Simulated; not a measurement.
# Se2O: one candidate structure, part 2 of 3

Aim: relax Se2O from this start, anti-beta-cristobalite type (Fd-3m, No. 227), and see where it ends.

DFT PBE, scalar-relativistic, plane waves, PAW. Earlier steps stand in the parts before.

## (3) A loose first relaxation

input.yaml, as its differences from that of step 2:

```diff
@@ -25 +25,6 @@
   eigenvalues: true
+relax:
+  adjacent_minimum: "off"
+  f_tol: 0.04
+  max_steps: 70
+  cell: { stress_tol: 0.4 }
```

The run is started by

```bash
$ dft run input.yaml --threads 1 --pin off --max-ram 2560MiB --backend cpu --events-out ev --progress --plain --runs-dir out
```

The log of the run:

```text
Warning: RAYON_NUM_THREADS=1 ignored (pool sized by the plan → 1); use --threads N
Engine: dft, x86_64-unknown-linux-gnu
Pseudopotentials: kind: paw
Pseudopotential: Se, paw, valence charge 16, recommended cutoff 420 eV (normal), Se.paw
Pseudopotential: O, paw, valence charge 6, recommended cutoff 420 eV (normal), O.paw
Functional definition: PBE
  parameter kappa = 0.804
  parameter beta = 0.06672455060314922
  exchange = pbe_x(kappa = kappa, mu = beta*pi^2/3)
  correlation = pbe_c(beta = beta)
Crystal: 6 atoms, lattice volume = 161.126 Å³
Basis set: ecut = 420 eV, 3143 PW (Γ), exchange–correlation on 90×90×90 points (8 copies of the dense FFT grid, shifted against one another)
Bands: 46, of which v1, the nominal top of the filled ones, is band 38 counted from 1 (37 counted from 0)
Symmetry: 48 space group operations
Space group: Fd-3m (ITA 227), of the structure as read, at distance tolerance 5.4e-5 Å
k-points: 8 of 64
Non-local potential: Se, projectors of the file, l = 0: 2, l = 1: 2, l = 2: 3, l = 3: 1
Non-local potential: O, projectors of the file, l = 0: 2, l = 1: 2, l = 2: 1
PAW form: soft (Blöchl's): semilocal exchange-correlation on the pseudo side does not see the compensation charge
PAW one-centre angular grid: Se, 590 points (default); XC on 64 Gauss nodes
PAW one-centre angular grid: O, 110 points (default); XC on 64 Gauss nodes
Initial density: superposition of atomic densities (neutral atoms: chi_scale 0, normalization atom), corrected by the library's trained network
Initial wavefunctions: pseudopotential atomic-orbital guess
Functional: x = pbe(κ = 0.804, μ = 0.2195149727645171), c = pbe(β = 0.06672455060314922)
SCF iter   1: F=—  HF=-23001.360568 eV  |F-HF|=—  |Δ(HF+E_count)|=         —  Δρ=4.55e-3  dr2=6.38e-2  ethr=1.77e-3  ⟨swp⟩=5.6  Hψ=1346  notcnv=0  defer=4
preconditioner: auto → LDOS  [insulator: Δε(μ)=0.264 eV  Ē_g=10.623 eV  σ=0.100 eV  W_gap=0.64  n_scr=26 (ndim 8)  ℏωp=16.5 eV  f_vac=0.335  D(μ)=5.47/eV (n_scr^D=50)  ε∞_Penn≈3.4  β→1.0]
SCF iter   2: F=—  HF=-23001.338954 eV  |F-HF|=—  |Δ(HF+E_count)|=   2.16e-2  Δρ=1.97e-3  dr2=4.78e-3  ethr=8.40e-5  ⟨swp⟩=2.0  Hψ=601  notcnv=0  defer=23
SCF iter   3: F=—  HF=-23001.340352 eV  |F-HF|=—  |Δ(HF+E_count)|=   1.40e-3  Δρ=9.09e-4  dr2=1.03e-3  ethr=6.29e-6  ⟨swp⟩=2.0  Hψ=488  notcnv=0  defer=23
SCF iter   4: F=—  HF=-23001.340092 eV  |F-HF|=—  |Δ(HF+E_count)|=   2.59e-4  Δρ=1.18e-4  dr2=1.88e-5  ethr=1.35e-6  ⟨swp⟩=2.1  Hψ=528  notcnv=0  defer=23
SCF iter   5: F=—  HF=-23001.340164 eV  |F-HF|=—  |Δ(HF+E_count)|=   7.16e-5  Δρ=3.42e-5  dr2=2.61e-6  ethr=2.48e-8  ⟨swp⟩=2.0  Hψ=655  notcnv=0  defer=23
SCF iter   6: F=-23001.340160 eV  HF=-23001.340160 eV  |F-HF|=5.00e-8  |Δ(HF+E_count)|=   3.66e-6  Δρ=7.85e-6  dr2=6.95e-8  ethr=1.32e-10  ⟨swp⟩=9.6  Hψ=2004  notcnv=0
SCF 1 converged in 6 iterations: F = -23001.340160 eV  dr2 = 6.95e-8
relax step   1: F+E_penalty+E_count = -23001.34016038 eV  Δ(F+E_penalty+E_count) = +0.000e0 eV  max|allowed force component| = 3.392e-17 eV/Å  Δτ_max = 0.0000 Å  P = +16.617 GPa  Ω = 161.126 Å³  (6 SCF iters, dr2 threshold 1.00e-7 eV, accepted)
Crystal: 6 atoms, lattice volume = 185.041 Å³
Basis set: ecut = 420 eV, 3695 PW (Γ), exchange–correlation on 90×90×90 points (8 copies of the dense FFT grid, shifted against one another)
Initial density: handed on by an earlier stage of this run
Initial wavefunctions: those handed on with the density
iter 1 solved again at ethr=2.12e-4 eV; its pass at ethr=3.10e-3 eV (dr2=1.61e-1 eV) is discarded
SCF iter   1: F=—  HF=-23002.919926 eV  |F-HF|=—  |Δ(HF+E_count)|=         —  Δρ=1.14e-2  dr2=1.60e-1  ethr=2.12e-4  ⟨swp⟩=1.8  Hψ=2165  notcnv=0
preconditioner: auto → LDOS  [insulator: Δε(μ)=0.240 eV  Ē_g=9.761 eV  σ=0.100 eV  W_gap=0.69  n_scr=50 (ndim 8)  ℏωp=15.4 eV  f_vac=0.358  D(μ)=5.74/eV (n_scr^D=50)  ε∞_Penn≈3.5  β→1.0]
SCF iter   2: F=—  HF=-23002.896410 eV  |F-HF|=—  |Δ(HF+E_count)|=   2.35e-2  Δρ=5.37e-3  dr2=2.64e-2  ethr=2.10e-4  ⟨swp⟩=2.0  Hψ=576  notcnv=0
SCF iter   3: F=—  HF=-23002.890058 eV  |F-HF|=—  |Δ(HF+E_count)|=   6.35e-3  Δρ=4.66e-4  dr2=3.99e-4  ethr=3.47e-5  ⟨swp⟩=2.0  Hψ=733  notcnv=0
SCF iter   4: F=—  HF=-23002.890419 eV  |F-HF|=—  |Δ(HF+E_count)|=   3.61e-4  Δρ=1.74e-4  dr2=5.18e-5  ethr=5.25e-7  ⟨swp⟩=2.0  Hψ=681  notcnv=0
SCF iter   5: F=—  HF=-23002.890393 eV  |F-HF|=—  |Δ(HF+E_count)|=   2.59e-5  Δρ=4.45e-5  dr2=2.74e-6  ethr=6.81e-8  ⟨swp⟩=2.0  Hψ=668  notcnv=0
SCF iter   6: F=-23002.890401 eV  HF=-23002.890400 eV  |F-HF|=4.92e-8  |Δ(HF+E_count)|=   7.16e-6  Δρ=6.11e-6  dr2=4.71e-8  ethr=7.89e-10  ⟨swp⟩=7.6  Hψ=1715  notcnv=0
SCF 2 converged in 6 iterations: F = -23002.890401 eV  dr2 = 4.71e-8
relax step   2: F+E_penalty+E_count = -23002.89040055 eV  Δ(F+E_penalty+E_count) = -1.550e0 eV  max|allowed force component| = 1.110e-16 eV/Å  Δτ_max = 0.0000 Å  P = +5.517 GPa  Ω = 185.041 Å³  energy of the carried Pulay correction = -1.918e-2 eV  (6 SCF iters, dr2 threshold 6.00e-7 eV, accepted)
Crystal: 6 atoms, lattice volume = 199.743 Å³
Basis set: ecut = 420 eV, 3839 PW (Γ), exchange–correlation on 90×90×90 points (8 copies of the dense FFT grid, shifted against one another)
iter 1 solved again at ethr=5.27e-5 eV; its pass at ethr=3.10e-3 eV (dr2=4.00e-2 eV) is discarded
SCF iter   1: F=—  HF=-23003.186221 eV  |F-HF|=—  |Δ(HF+E_count)|=         —  Δρ=5.37e-3  dr2=3.82e-2  ethr=5.27e-5  ⟨swp⟩=1.1  Hψ=1791  notcnv=0
preconditioner: auto → LDOS  [insulator: Δε(μ)=0.216 eV  Ē_g=9.296 eV  σ=0.100 eV  W_gap=0.69  n_scr=50 (ndim 8)  ℏωp=14.9 eV  f_vac=0.375  D(μ)=5.89/eV (n_scr^D=50)  ε∞_Penn≈3.6  β→1.0]
SCF iter   2: F=—  HF=-23003.181928 eV  |F-HF|=—  |Δ(HF+E_count)|=   4.29e-3  Δρ=3.09e-3  dr2=1.04e-2  ethr=5.02e-5  ⟨swp⟩=2.0  Hψ=587  notcnv=0
SCF iter   3: F=—  HF=-23003.179386 eV  |F-HF|=—  |Δ(HF+E_count)|=   2.54e-3  Δρ=2.32e-4  dr2=1.19e-4  ethr=1.37e-5  ⟨swp⟩=2.1  Hψ=675  notcnv=0
SCF iter   4: F=—  HF=-23003.179576 eV  |F-HF|=—  |Δ(HF+E_count)|=   1.89e-4  Δρ=9.75e-5  dr2=1.72e-5  ethr=1.57e-7  ⟨swp⟩=2.0  Hψ=673  notcnv=0
SCF iter   5: F=—  HF=-23003.179566 eV  |F-HF|=—  |Δ(HF+E_count)|=   9.59e-6  Δρ=2.31e-5  dr2=6.89e-7  ethr=2.27e-8  ⟨swp⟩=2.0  Hψ=676  notcnv=0
SCF iter   6: F=-23003.179568 eV  HF=-23003.179568 eV  |F-HF|=3.34e-8  |Δ(HF+E_count)|=   2.06e-6  Δρ=3.99e-6  dr2=1.69e-8  ethr=7.89e-10  ⟨swp⟩=7.9  Hψ=1704  notcnv=0
SCF 3 converged in 6 iterations: F = -23003.179568 eV  dr2 = 1.69e-8
relax step   3: F+E_penalty+E_count = -23003.17956830 eV  Δ(F+E_penalty+E_count) = -2.892e-1 eV  max|allowed force component| = 6.476e-17 eV/Å  Δτ_max = 0.0000 Å  P = +1.245 GPa  Ω = 199.743 Å³  energy of the carried Pulay correction = -2.972e-2 eV  (6 SCF iters, dr2 threshold 6.00e-7 eV, accepted)
Crystal: 6 atoms, lattice volume = 204.477 Å³
Basis set: ecut = 420 eV, 4015 PW (Γ), exchange–correlation on 90×90×90 points (8 copies of the dense FFT grid, shifted against one another)
iter 1 solved again at ethr=6.44e-6 eV; its pass at ethr=3.10e-3 eV (dr2=4.89e-3 eV) is discarded
SCF iter   1: F=—  HF=-23003.196945 eV  |F-HF|=—  |Δ(HF+E_count)|=         —  Δρ=1.50e-3  dr2=3.01e-3  ethr=6.44e-6  ⟨swp⟩=2.8  Hψ=1817  notcnv=0
preconditioner: auto → LDOS  [insulator: Δε(μ)=0.208 eV  Ē_g=9.157 eV  σ=0.100 eV  W_gap=0.69  n_scr=50 (ndim 8)  ℏωp=14.7 eV  f_vac=0.384  D(μ)=5.96/eV (n_scr^D=50)  ε∞_Penn≈3.6  β→1.0]
SCF iter   2: F=—  HF=-23003.196572 eV  |F-HF|=—  |Δ(HF+E_count)|=   3.73e-4  Δρ=8.84e-4  dr2=9.09e-4  ethr=3.96e-6  ⟨swp⟩=2.1  Hψ=547  notcnv=0
SCF iter   3: F=—  HF=-23003.196367 eV  |F-HF|=—  |Δ(HF+E_count)|=   2.05e-4  Δρ=6.84e-5  dr2=1.12e-5  ethr=1.20e-6  ⟨swp⟩=2.0  Hψ=635  notcnv=0
SCF iter   4: F=—  HF=-23003.196427 eV  |F-HF|=—  |Δ(HF+E_count)|=   6.01e-5  Δρ=2.91e-5  dr2=1.60e-6  ethr=1.48e-8  ⟨swp⟩=2.0  Hψ=673  notcnv=0
SCF iter   5: F=-23003.196426 eV  HF=-23003.196426 eV  |F-HF|=1.77e-7  |Δ(HF+E_count)|=   1.40e-6  Δρ=7.03e-6  dr2=6.20e-8  ethr=7.89e-10  ⟨swp⟩=7.4  Hψ=1757  notcnv=0
SCF 4 converged in 5 iterations: F = -23003.196426 eV  dr2 = 6.20e-8
relax step   4: F+E_penalty+E_count = -23003.19642605 eV  Δ(F+E_penalty+E_count) = -1.686e-2 eV  max|allowed force component| = 9.560e-17 eV/Å  Δτ_max = 0.0000 Å  P = +0.131 GPa  Ω = 204.477 Å³  energy of the carried Pulay correction = -3.293e-2 eV  (5 SCF iters, dr2 threshold 6.00e-7 eV, accepted)
Initial wavefunctions: pseudopotential atomic-orbital guess (no wavefunctions were taken with the density)
iter 1 solved again at ethr=2.24e-6 eV; its pass at ethr=3.10e-3 eV (dr2=1.70e-3 eV) is discarded
SCF iter   1: F=—  HF=-23003.273394 eV  |F-HF|=—  |Δ(HF+E_count)|=         —  Δρ=2.26e-3  dr2=1.70e-3  ethr=2.24e-6  ⟨swp⟩=2.4  Hψ=2113  notcnv=0
preconditioner: auto → LDOS  [insulator: Δε(μ)=0.206 eV  Ē_g=9.106 eV  σ=0.100 eV  W_gap=0.68  n_scr=50 (ndim 8)  ℏωp=14.7 eV  f_vac=0.384  D(μ)=5.94/eV (n_scr^D=50)  ε∞_Penn≈3.6  β→1.0]
SCF iter   2: F=—  HF=-23003.321536 eV  |F-HF|=—  |Δ(HF+E_count)|=   4.81e-2  Δρ=8.74e-4  dr2=1.08e-3  ethr=2.24e-6  ⟨swp⟩=2.9  Hψ=626  notcnv=0
SCF iter   3: F=—  HF=-23003.321066 eV  |F-HF|=—  |Δ(HF+E_count)|=   4.70e-4  Δρ=1.23e-4  dr2=2.60e-5  ethr=1.41e-6  ⟨swp⟩=2.0  Hψ=497  notcnv=0
SCF iter   4: F=—  HF=-23003.321287 eV  |F-HF|=—  |Δ(HF+E_count)|=   2.21e-4  Δρ=3.25e-5  dr2=2.03e-6  ethr=3.42e-8  ⟨swp⟩=2.0  Hψ=436  notcnv=0
SCF iter   5: F=—  HF=-23003.321227 eV  |F-HF|=—  |Δ(HF+E_count)|=   6.01e-5  Δρ=4.27e-6  dr2=3.75e-8  ethr=2.67e-9  ⟨swp⟩=2.0  Hψ=458  notcnv=0
SCF iter   6: F=—  HF=-23003.321227 eV  |F-HF|=—  |Δ(HF+E_count)|=   1.96e-8  Δρ=1.39e-6  dr2=7.64e-9  ethr=5.05e-12  ⟨swp⟩=6.8  Hψ=1613  notcnv=0
SCF iter   7: F=-23003.321227 eV  HF=-23003.321227 eV  |F-HF|=9.82e-11  |Δ(HF+E_count)|=   6.80e-9  Δρ=4.74e-7  dr2=4.83e-10  ethr=5.05e-12  ⟨swp⟩=4.0  Hψ=1310  notcnv=0
SCF 5 converged in 7 iterations: F = -23003.321227 eV  dr2 = 4.83e-10
relax step   5: F+E_penalty+E_count = -23003.32122666 eV  Δ(F+E_penalty+E_count) = -1.248e-1 eV  max|allowed force component| = 7.710e-17 eV/Å  Δτ_max = 0.0000 Å  P = +0.962 GPa  Ω = 204.477 Å³  stress off target by 9.62e-1 GPa  SCF on the basis re-selected at this cell (its energy is not comparable with the rows above)  (7 SCF iters)
basis re-selected at this cell: Δ(F+E_penalty+E_count) = -1.248e-1 eV, ΔP = +0.830 GPa vs the last step (what re-selecting the basis moved, of the pressure what is left beyond the Pulay correction that the steps carried, after the strain that the cell walked since its last selection, with what the two solves' SCF thresholds leave and, on support functions, any second-order correction that the steps lacked; it is no measure of the basis error at this ecutwfc). This SCF's stress stands 9.62e-1 GPa from its target on what of the cell is left free (relax.cell.stress_tol is 4.00e-1 GPa) and its largest allowed force component is 7.71e-17 eV/Å (relax.f_tol is 4.00e-2 eV/Å): not within both, so this SCF does not close the relaxation
Crystal: 6 atoms, lattice volume = 208.800 Å³
iter 1 solved again at ethr=2.87e-6 eV; its pass at ethr=3.10e-3 eV (dr2=2.18e-3 eV) is discarded
SCF iter   1: F=—  HF=-23003.333141 eV  |F-HF|=—  |Δ(HF+E_count)|=         —  Δρ=1.18e-3  dr2=2.03e-3  ethr=2.87e-6  ⟨swp⟩=1.4  Hψ=1531  notcnv=0
preconditioner: auto → LDOS  [insulator: Δε(μ)=0.202 eV  Ē_g=9.037 eV  σ=0.100 eV  W_gap=0.68  n_scr=50 (ndim 8)  ℏωp=14.5 eV  f_vac=0.392  D(μ)=6.07/eV (n_scr^D=50)  ε∞_Penn≈3.6  β→1.0]
SCF iter   2: F=—  HF=-23003.332886 eV  |F-HF|=—  |Δ(HF+E_count)|=   2.56e-4  Δρ=7.02e-4  dr2=5.93e-4  ethr=2.68e-6  ⟨swp⟩=2.0  Hψ=507  notcnv=0
SCF iter   3: F=—  HF=-23003.332700 eV  |F-HF|=—  |Δ(HF+E_count)|=   1.86e-4  Δρ=6.31e-5  dr2=9.30e-6  ethr=7.80e-7  ⟨swp⟩=2.0  Hψ=494  notcnv=0
SCF iter   4: F=-23003.332707 eV  HF=-23003.332707 eV  |F-HF|=1.58e-7  |Δ(HF+E_count)|=   7.15e-6  Δρ=1.13e-5  dr2=2.74e-7  ethr=7.89e-10  ⟨swp⟩=4.0  Hψ=1794  notcnv=0
SCF 6 converged in 4 iterations: F = -23003.332707 eV  dr2 = 2.74e-7
relax step   6: F+E_penalty+E_count = -23003.33270663 eV  Δ(F+E_penalty+E_count) = -1.148e-2 eV  max|allowed force component| = 3.855e-17 eV/Å  Δτ_max = 0.0000 Å  P = +0.161 GPa  Ω = 208.800 Å³  energy of the carried Pulay correction = -3.475e-3 eV  (4 SCF iters, dr2 threshold 6.00e-7 eV, accepted)
iter 1 solved again at ethr=5.81e-8 eV; its pass at ethr=3.10e-3 eV (dr2=4.42e-5 eV) is discarded
SCF iter   1: F=—  HF=-23003.326152 eV  |F-HF|=—  |Δ(HF+E_count)|=         —  Δρ=3.24e-4  dr2=3.28e-5  ethr=5.81e-8  ⟨swp⟩=3.2  Hψ=2207  notcnv=0
preconditioner: auto → LDOS  [insulator: Δε(μ)=0.202 eV  Ē_g=9.005 eV  σ=0.100 eV  W_gap=0.69  n_scr=50 (ndim 8)  ℏωp=14.5 eV  f_vac=0.392  D(μ)=6.06/eV (n_scr^D=50)  ε∞_Penn≈3.6  β→1.0]
SCF iter   2: F=—  HF=-23003.336477 eV  |F-HF|=—  |Δ(HF+E_count)|=   1.03e-2  Δρ=5.25e-5  dr2=2.39e-5  ethr=4.32e-8  ⟨swp⟩=4.8  Hψ=645  notcnv=0
SCF iter   3: F=—  HF=-23003.336156 eV  |F-HF|=—  |Δ(HF+E_count)|=   3.21e-4  Δρ=3.68e-5  dr2=5.74e-6  ethr=3.14e-8  ⟨swp⟩=2.0  Hψ=420  notcnv=0
SCF iter   4: F=—  HF=-23003.336409 eV  |F-HF|=—  |Δ(HF+E_count)|=   2.52e-4  Δρ=1.04e-5  dr2=2.07e-7  ethr=7.55e-9  ⟨swp⟩=2.2  Hψ=490  notcnv=0
SCF iter   5: F=—  HF=-23003.336413 eV  |F-HF|=—  |Δ(HF+E_count)|=   4.63e-6  Δρ=2.42e-6  dr2=3.04e-8  ethr=2.73e-10  ⟨swp⟩=2.0  Hψ=452  notcnv=0
SCF iter   6: F=—  HF=-23003.336414 eV  |F-HF|=—  |Δ(HF+E_count)|=   4.48e-7  Δρ=6.65e-7  dr2=3.85e-9  ethr=5.05e-12  ⟨swp⟩=4.8  Hψ=1598  notcnv=0
SCF iter   7: F=-23003.336414 eV  HF=-23003.336414 eV  |F-HF|=6.95e-10  |Δ(HF+E_count)|=   1.23e-9  Δρ=3.53e-7  dr2=1.16e-9  ethr=5.05e-12  ⟨swp⟩=4.0  Hψ=1045  notcnv=0
SCF 7 converged in 7 iterations: F = -23003.336414 eV  dr2 = 1.16e-9
relax step   7: F+E_penalty+E_count = -23003.33641386 eV  Δ(F+E_penalty+E_count) = -3.707e-3 eV  max|allowed force component| = 3.778e-17 eV/Å  Δτ_max = 0.0000 Å  P = +0.167 GPa  Ω = 208.800 Å³  stress off target by 1.67e-1 GPa  SCF on the basis re-selected at this cell (its energy is not comparable with the rows above)  (7 SCF iters)
basis re-selected at this cell: Δ(F+E_penalty+E_count) = -3.707e-3 eV, ΔP = +0.006 GPa vs the last step (what re-selecting the basis moved, of the pressure what is left beyond the Pulay correction that the steps carried, after the strain that the cell walked since its last selection, with what the two solves' SCF thresholds leave and, on support functions, any second-order correction that the steps lacked; it is no measure of the basis error at this ecutwfc). This SCF's stress stands 1.67e-1 GPa from its target on what of the cell is left free (relax.cell.stress_tol is 4.00e-1 GPa) and its largest allowed force component is 3.78e-17 eV/Å (relax.f_tol is 4.00e-2 eV/Å): within both
SCF converged after 7 iterations
Free energy (F): -23003.336414 eV
Harris-Foulkes:  -23003.336414 eV  (|F-HF|=6.95e-10)
Internal energy: -23003.306125 eV  (E = F + TS)
E sigma→0 (E₀):  -23003.321269 eV
Entropy (-TS):   -0.030289 eV (-5.048 meV/atom)
Fermi energy:    1.330473 eV
--- Per-component energies (eV) ---
  E_band       = -2064.533024
  E_kinetic    = 809.372736
  E_local      = -15716.403092  (includes V_loc(G=0)·N_el)
  E_nonlocal   = -2275.672576
  E_hartree    = 7446.966786
  E_xc         = -555.275393
  E_vxc        = -568.604531  (∫ρ·V_xc dr)
  E_paw        = -7966.654040  (= ΣΔE_a)
  E_vpaw       = 792.842681  (= ΣTr[D̂ρ^β])
  E_aug_tail   = 0.002026  (compensation charges beyond the density's cutoff)
  E_ewald      = -4745.642574
  E_smearing   = -0.030289  (= −TS)
  E_closure    = 0.000000  (closes the sum)
  Σ components = -23003.336414   (vs F -23003.336414, Δ=0.00e0)
--- Forces (eV/Å), atoms counted from 1 ---
  atom   1  Se    -0.00000000    -0.00000000    -0.00000000
  atom   2  Se     0.00000000     0.00000000    -0.00000000
  atom   3  Se    -0.00000000    -0.00000000     0.00000000
  atom   4  Se     0.00000000     0.00000000     0.00000000
  atom   5  O      0.00000000     0.00000000     0.00000000
  atom   6  O     -0.00000000    -0.00000000    -0.00000000
  max |Σ_I F_I| component: 1.39e-17 eV/Å
--- Stress (GPa, compression-positive) ---
        0.167170      -0.000000      -0.000000
       -0.000000       0.167170      -0.000000
       -0.000000      -0.000000       0.167170
  P = ⅓ Tr σ = 0.1672 GPa (1.672 kbar)
--- Band table (eV; the first three rows and the last of 8) ---
  k-point 0: bands = ["-46.7925", "-46.7864", "-46.7864", "-46.7864", "-46.6977", "-46.6977", "-46.6974", "-46.6974", "-46.6974", "-46.6944", "-46.6944", "-46.6944", "-46.4113", "-46.4113", "-46.4113", "-46.4111", "-46.4111", "-46.4105", "-46.4105", "-46.4105", "-18.9284", "-18.4109", "-11.2542", "-11.2542", "-11.2542", "-9.0445", "-5.7320", "-5.7320", "-5.7320", "-1.3546", "-1.3546", "-1.3546", "-0.5411", "-0.5411", "0.3490", "0.3490", "0.3490", "1.9705", "1.9705", "1.9705", "2.5653", "5.8884", "6.5763", "6.5763", "6.5763", "8.2267"]
  k-point 1: bands = ["-46.7919", "-46.7870", "-46.7864", "-46.7864", "-46.6976", "-46.6976", "-46.6974", "-46.6971", "-46.6971", "-46.6948", "-46.6948", "-46.6944", "-46.4113", "-46.4112", "-46.4112", "-46.4110", "-46.4110", "-46.4106", "-46.4106", "-46.4105", "-18.8795", "-18.4713", "-11.2618", "-11.2618", "-11.0867", "-9.3856", "-5.6661", "-5.6661", "-5.1843", "-2.1431", "-1.5608", "-1.5608", "-0.3843", "-0.3843", "0.3851", "0.4779", "0.4779", "1.6485", "1.6485", "1.9751", "3.1450", "6.0963", "6.4930", "6.5614", "6.5614", "7.8878"]
  k-point 2: bands = ["-46.7910", "-46.7879", "-46.7864", "-46.7864", "-46.6976", "-46.6976", "-46.6974", "-46.6964", "-46.6964", "-46.6956", "-46.6956", "-46.6944", "-46.4113", "-46.4112", "-46.4112", "-46.4109", "-46.4109", "-46.4108", "-46.4108", "-46.4105", "-18.8098", "-18.5522", "-11.2694", "-11.2694", "-10.8517", "-9.7611", "-5.5973", "-5.5973", "-4.3825", "-3.0969", "-1.7252", "-1.7252", "-0.2995", "-0.2995", "0.3447", "0.8095", "0.8095", "1.1650", "1.1650", "1.9798", "3.8646", "5.5236", "6.5529", "6.5529", "7.1093", "7.9751"]
  k-point 7: bands = ["-46.7895", "-46.7895", "-46.7864", "-46.7864", "-46.6975", "-46.6975", "-46.6968", "-46.6968", "-46.6960", "-46.6960", "-46.6952", "-46.6952", "-46.4112", "-46.4112", "-46.4110", "-46.4110", "-46.4109", "-46.4109", "-46.4107", "-46.4107", "-18.6847", "-18.6847", "-11.2858", "-11.2858", "-10.3409", "-10.3409", "-5.4622", "-5.4622", "-3.6957", "-3.6957", "-2.0796", "-2.0796", "0.1161", "0.1161", "0.2213", "0.2213", "1.1398", "1.1398", "1.3669", "1.3669", "4.7893", "4.7893", "6.4693", "6.4693", "8.0787", "8.0787"]
--- Relaxed structure (5 steps of the walk, 5 accepted, 2 SCFs on fresh bases) ---
  F+E_penalty+E_count = -23003.33641386 eV   max|allowed force component| = 3.778e-17 eV/Å   (the final SCF, on the basis selected at the relaxed cell)
  cell:  # Å, volume = 208.8003 Å³
    - [-2.95531609705097e-33, 4.708692605977856, 4.708692605977857]
    - [4.708692605977856, -5.6049089182136204e-33, 4.708692605977857]
    - [4.708692605977856, 4.708692605977856, -8.305456413619812e-33]
  atoms:
    - { symbol: Se, position: [0.625, 0.625, 0.625] }
    - { symbol: Se, position: [0.125, 0.625, 0.625] }
    - { symbol: Se, position: [0.625, 0.625, 0.125] }
    - { symbol: Se, position: [0.625, 0.125, 0.625] }
    - { symbol: O, position: [0.5000000000000001, 0.5000000000000001, 0.4999999999999999] }
    - { symbol: O, position: [0.7500000000000002, 0.7500000000000002, 0.75] }
```

Wall time 16 s (1 thread of Intel Xeon 6975P-C (Granite Rapids), shared host); peak memory 0.51 GiB.

The steps of the relaxation:

```csv
step,E - E(step 1) (eV/cell),largest force component (eV/Å),pressure (GPa),volume (Å³)
1,0.0000,0.0000,16.62,161.13
2,-1.5502,0.0000,5.52,185.04
3,-1.8394,0.0000,1.25,199.74
4,-1.8563,0.0000,0.13,204.48
5,-1.9811,0.0000,0.96,204.48
6,-1.9925,0.0000,0.16,208.80
7,-1.9963,0.0000,0.17,208.80
```

Step 1 is the start. Steps 5, 7 each repeat the geometry before them on a plane-wave basis chosen anew, so the energy can jump there without any move.

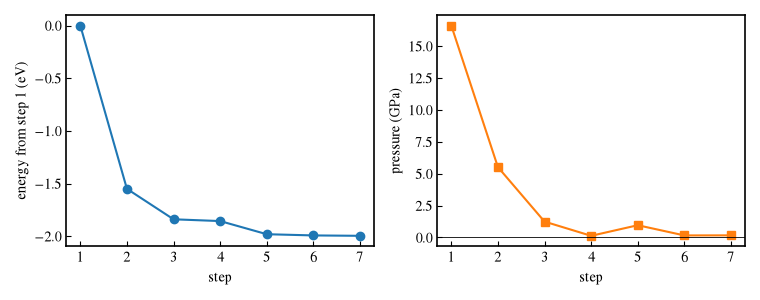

Energy and pressure along the relaxation.

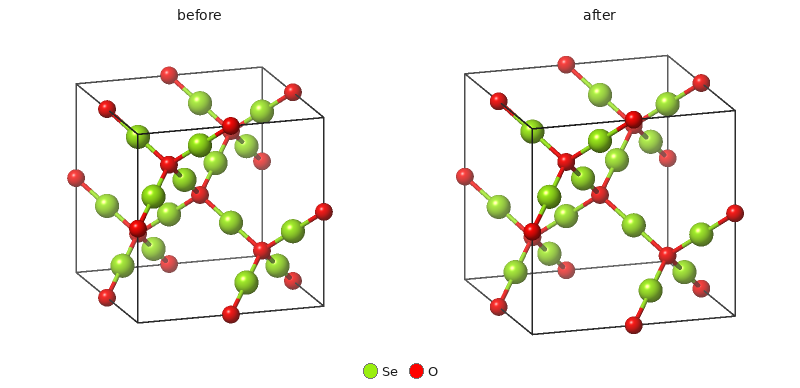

The structure before (left) and after (right) the relaxation, drawn at the same scale.

Lengths and angles in the start's conventional setting:

|  | before | after | change |
| --- | --- | --- | --- |
| a (Å) | 8.638 | 9.417 | +9.0 % |
| b (Å) | 8.638 | 9.417 | +9.0 % |
| c (Å) | 8.638 | 9.417 | +9.0 % |
| volume (Å³/atom) | 26.85 | 34.80 | +29.6 % |
| shortest distance (Å) | 1.870 | 2.039 | +9.0 % |
| space group (0.01 Å) | Fd-3m | Fd-3m | same |

Forces and stress were held to the start's 48 operations: a distortion of lower symmetry was not tested.

[end of part 2 of 3]
